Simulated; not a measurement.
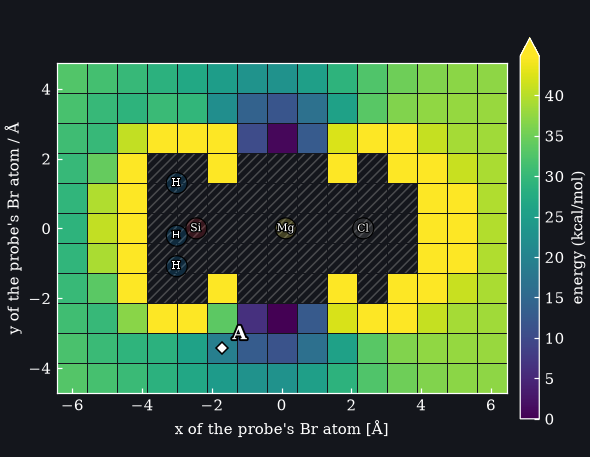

ClH₃MgSi (SMILES [SiH3][Mg][Cl]) with the probe Br-. The probe is moved over the molecule's main plane. The first coordinate is: x of the probe's Br atom; the second: y of the probe's Br atom. Nothing is relaxed (molecule and probe rigid). Grid: 15 × 11 points. At 39 points there is no value (left out of the scan, as a rule where atoms come close). Points are written as (first, second). Energies are in kcal/mol, from the lowest grid point. Energies and slopes of some neighbouring points disagree (a jump in structure or state, or too coarse a mesh). Level of theory: RKS PBE0-D4/def2-SVPD.

Drawn: one coloured cell a grid point, labelled circles for the molecule's atoms, projected on the plane, one colour for all values above the top of the scale, hatched blanks where no value was computed, the point A.

Is A at rest? If not, where is it pushed?

A, at (−1.72 Å, −3.44 Å), is not a stationary point. The computed force is 0.4 eV/Å in the plane, pointing right in the picture (components 0.37 and 0.14 eV/Å).

Cost: the run behind this (7 atoms in its input) needed 21 min of wall time on one thread of Arm Neoverse V2. Command: `dft run input.yaml --threads 1 --pin off --max-ram 2560MiB --backend cpu --events-out ev --progress --plain --runs-dir out`. The host was shared with other jobs. The program was a development build.
